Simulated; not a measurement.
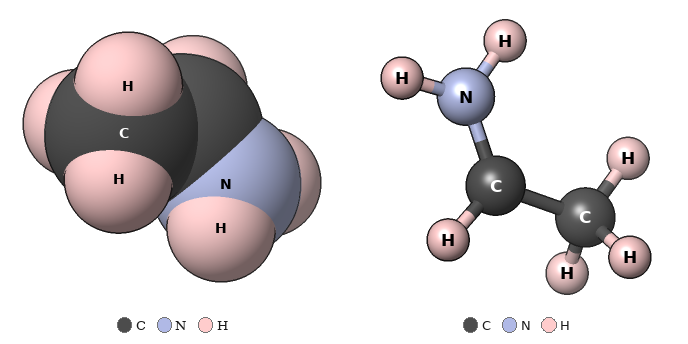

The picture comes from a calculation with the program.

Two views of one molecule.

Charge +1, singlet.

Question: Count the atoms of each element.

Answer: C₂H₆N⁺, 9 atoms: 2 carbon, 6 hydrogen and 1 nitrogen.

Question: How many atoms are distinct by symmetry?

Answer: 8: 1 C, 1 C, 1 N, 1 H, 2 H, 1 H, 1 H, 1 H.

Question: Give the symmetry (Schoenflies symbol).

Answer: Cs.

Question: How many bonds of each kind are drawn?

Answer: 4 C–H, 2 N–H, 1 C–C, 1 C–N. Sticks follow a distance rule.

The run behind this (9 atoms in its input) needed 8 s of wall time on 2 threads of Arm Neoverse V1. The host was shared, so the time is rough. The program was a development build.
